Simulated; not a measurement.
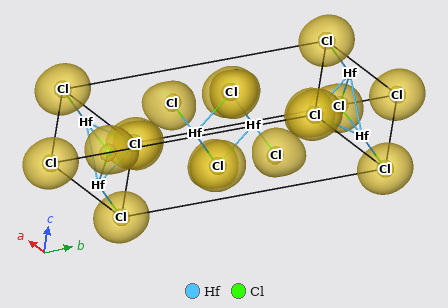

The picture shows: Hf$_{2}$Cl$_{5}$. Isosurface of the ELF at 0.7 (yellow), seen at an oblique angle. Only the valence region is drawn (cores and ρ < 0.01 e/Å³ removed). Sticks mark near contacts.

Space group C2/m; a generated structure, not necessarily the stable one; computed without spin polarisation.

The calculation used DFT PBE, scalar-relativistic, plane waves, PAW.

Core electrons are frozen (PAW), and the valence fields are smoothed inside the atomic spheres.

### Describe the localisation domains.

At this value the surface marks out ten regions wrapped around Cl (the valence shell of each), counted in one cell of 14 atoms. Regions shared between cells count once.

Values along some short contacts:
Hf–Cl (2.56 Å): the ELF peaks at about 0.85 in the valence shell of Cl, 0.8 Å from its nucleus, and is about 0.20 at the midpoint; no localised pair shows between them. Hf–Hf (2.95 Å): the ELF peaks at about 0.65 between the atoms.

The PBE cell relaxation behind this (7 atoms in its input) took 7.9 min (wall time) on one thread of Arm Neoverse V2, with a peak memory of 0.92 GiB. The host was shared, so the time is rough. The program was a development build.
